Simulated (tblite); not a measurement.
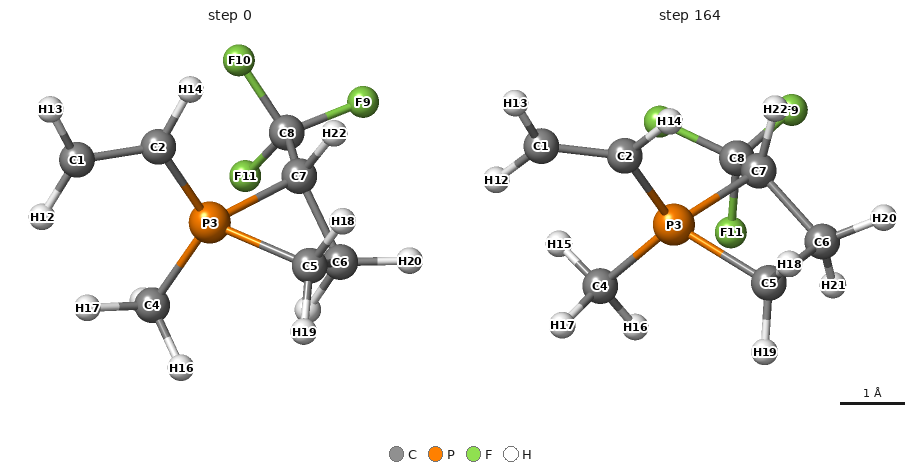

The structure of C$_{7}$H$_{11}$F$_{3}$P (charge +1) before (left) and after (right) a relaxation, at one scale.

A ball-and-stick model, seen from a free direction.

Method: GFN2-xTB geometry optimisation, gas phase (tblite 0.8.0). 

Question: Summarise the run.

Answer: The largest moves after the best rigid fit, 1.26 Å, are those of F10 and H16. By element the largest moves are F 1.26 Å, H 1.26 Å, C 0.57 Å, P 0.12 Å. Some distances before and after: C8–F9 1.383 → 1.321 Å, P3–C7 1.797 → 1.851 Å, C6–C7 1.500 → 1.547 Å, C8–F10 1.391 → 1.348 Å. Bond angles that change, for instance: C5–C6–C7 85.3° → 97.5°, C5–P3–C7 69.0° → 78.3°, H18–C5–H19 117.3° → 108.6°. Among other motions, torsion angles change about P3–C4 by about 45°, C6–C7 by about 35°, P3–C7 by about 35°. Over 164 geometry steps the energy falls by 33.1 kcal/mol. Cost: 1.5 s on 1 thread of Arm Neoverse V2, with other jobs on the host.
